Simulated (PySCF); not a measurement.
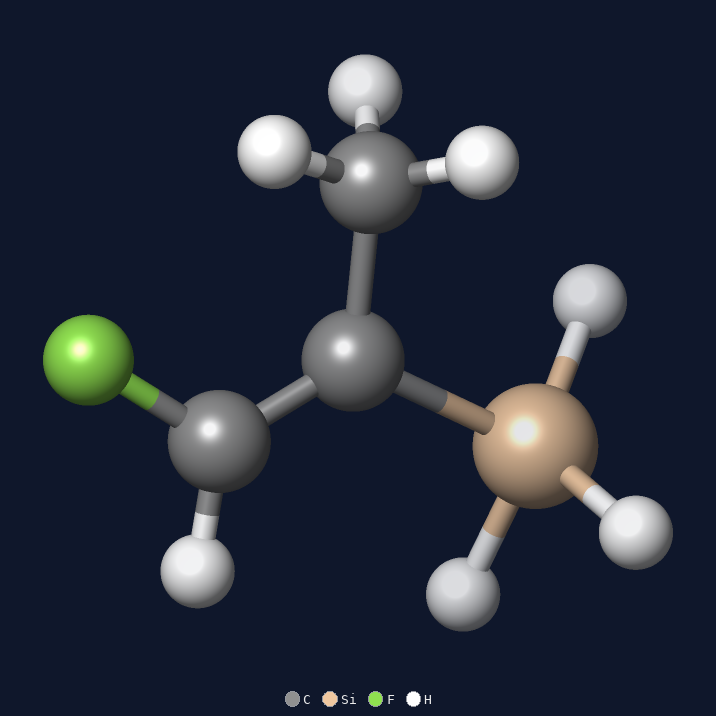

Every bond is drawn as one stick, whatever its order.

Geometry: a frame of a GFN2-xTB molecular-dynamics simulation, not a minimum.

Description:

It has 12 atoms: 3 carbon, 7 hydrogen, 1 fluorine and 1 silicon (C3H7FSi). As SMILES it reads `C/C([SiH3])=C\F`. It has no ring. Among its groups: alkene, C–F bond, Si–H bond. Coordination, clear cases only: 1 C tetrahedral; 2 C trigonal planar.

Time and hardware: the PBE0/pcSseg-1 NMR shielding run behind this (12 atoms in its input) needed 24 s of wall time on one thread (processor not recorded).
